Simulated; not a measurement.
## Electronic structure of CH₅NSi···SiH₄ in real space

```yaml
atoms:
  - { symbol: Si, position_ang: [-1.0773, -0.8561, 0.8138] }
  - { symbol: H, position_ang: [0.1596, 0.1286, -2.1559] }
  - { symbol: N, position_ang: [-0.1741, 0.5837, 0.9250] }
  - { symbol: C, position_ang: [0.1135, 1.4664, 2.0361] }
  - { symbol: H, position_ang: [0.2511, 0.8993, 0.0624] }
  - { symbol: H, position_ang: [-1.4649, -0.8694, 2.2970] }
  - { symbol: Si, position_ang: [0.3507, -1.2719, -2.6206] }
  - { symbol: H, position_ang: [1.1898, 1.5351, 2.2249] }
  - { symbol: H, position_ang: [-0.2629, 2.4779, 1.8521] }
  - { symbol: H, position_ang: [-0.3691, 1.0769, 2.9323] }
  - { symbol: H, position_ang: [1.1887, -2.0100, -1.6440] }
  - { symbol: H, position_ang: [-0.9633, -1.9335, -2.7933] }
  - { symbol: H, position_ang: [1.0584, -1.2270, -3.9296] }
```

The reactant side of a reaction path; geometry: PBE0-D4/def2-TZVP.

Method: RKS PBE0-D4/def2-TZVPP.

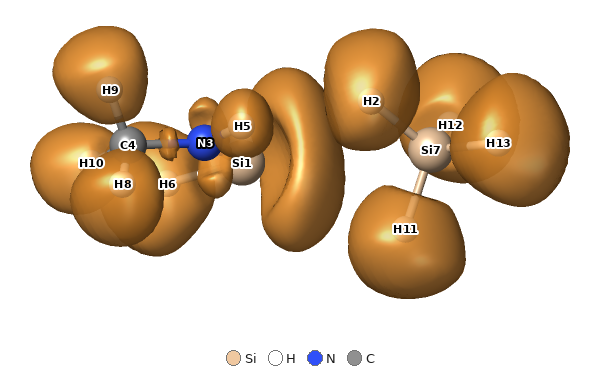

Figure 1. Isosurface of the ELF at 0.85 (orange), seen from one side. Only the valence region is drawn (cores and ρ < 0.01 e/Å³ removed).

Question: What do the ELF domains correspond to?

Answer: At this value the surface marks out one region between bonded C–N atoms (shared pairs), one region between bonded N–Si atoms (shared pairs), nine regions around hydrogen nuclei and one lobe on Si, pointing away from the bonds (lone pairs). Profiles from the grid: Si1···Si7 (3.74 Å): the ELF dips to about 0.05 between them. C–N (1.45 Å): the ELF peaks at about 0.95 between the atoms: a shared electron pair.

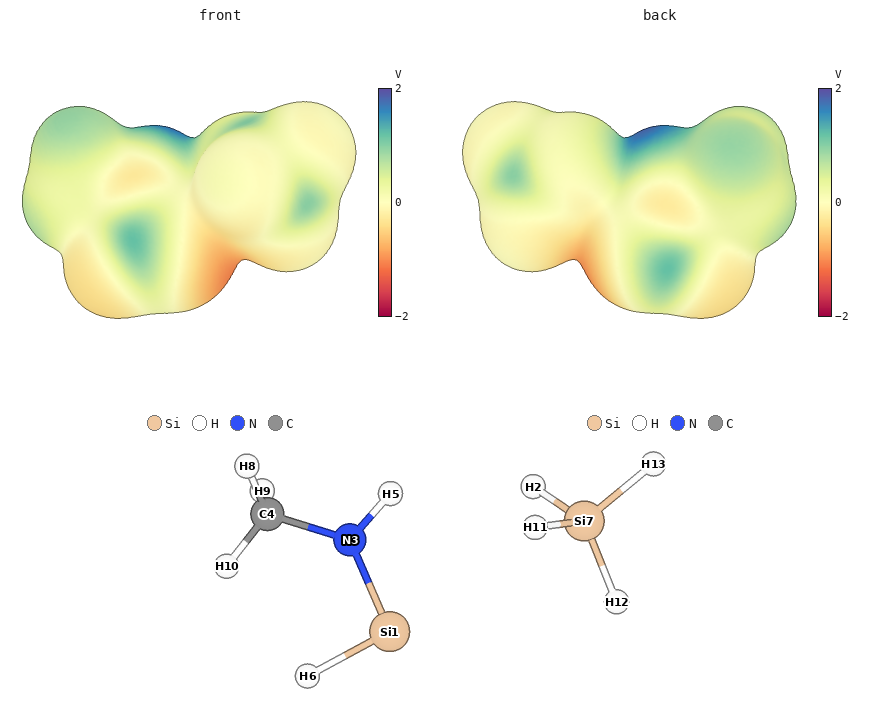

Figure 2. The molecular electrostatic potential painted on the density surface at 0.002 e/bohr³, seen from the front and from behind; red is negative and blue positive. The bare structure is drawn below in the same view.

Question: Where is the surface potential most negative and most positive?

Answer: The most negative region (about −1.0 V) lies over Si1, the most positive (about +1.7 V) over H5.

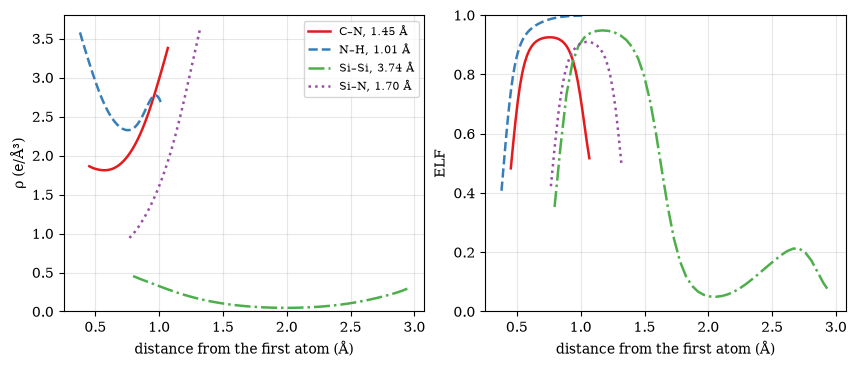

Figure 3. Total electron density and electron localisation function along straight lines between neighbouring atoms. The curves leave out the atomic cores.

Question: What can be read from the curves?

Answer: C–N (1.45 Å): the density is about 1.9 e/Å³ at the midpoint; the ELF peaks at about 0.95 between the atoms (a covalent bond).
N–H (1.01 Å): ρ at the midpoint is about 2.9 e/Å³; the ELF climbs to about 1 towards the hydrogen, as it does in any bond to H; an ordinary covalent bond to hydrogen.
Si1···Si7 (3.74 Å): the density falls to about 0.05 e/Å³ on the way; the ELF dips to about 0.05 between them.
Si–N (1.70 Å): ρ at the midpoint is about 1.1 e/Å³; the ELF peaks at about 0.90 between the atoms: a polar covalent bond.

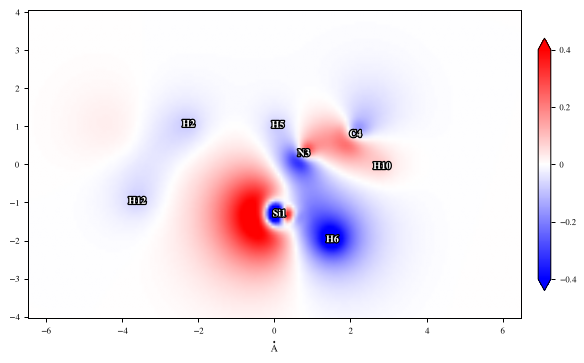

Figure 4. The HOMO on the plane of atoms Si1, N3 and C4 (values in Å⁻³ᐟ²; the overall sign is arbitrary).

Question: Where does this orbital lie, and at what energy?

Answer: Its weight (Hirshfeld) is mainly on Si1 (about 70 %) and H6 (about 15 %). Its energy is −6.32 eV.

Cost: the PBE0-D4/def2-TZVPP run behind this (13 atoms in its input) took 7.5 s (wall time) on 4 threads of Intel Xeon at 2.5 GHz. Command: `dft run in.yaml --threads 4 --pin off --events-out ev --progress --plain --max-ram 9574MiB`. The host was shared, so the time is rough. The program was a development build.
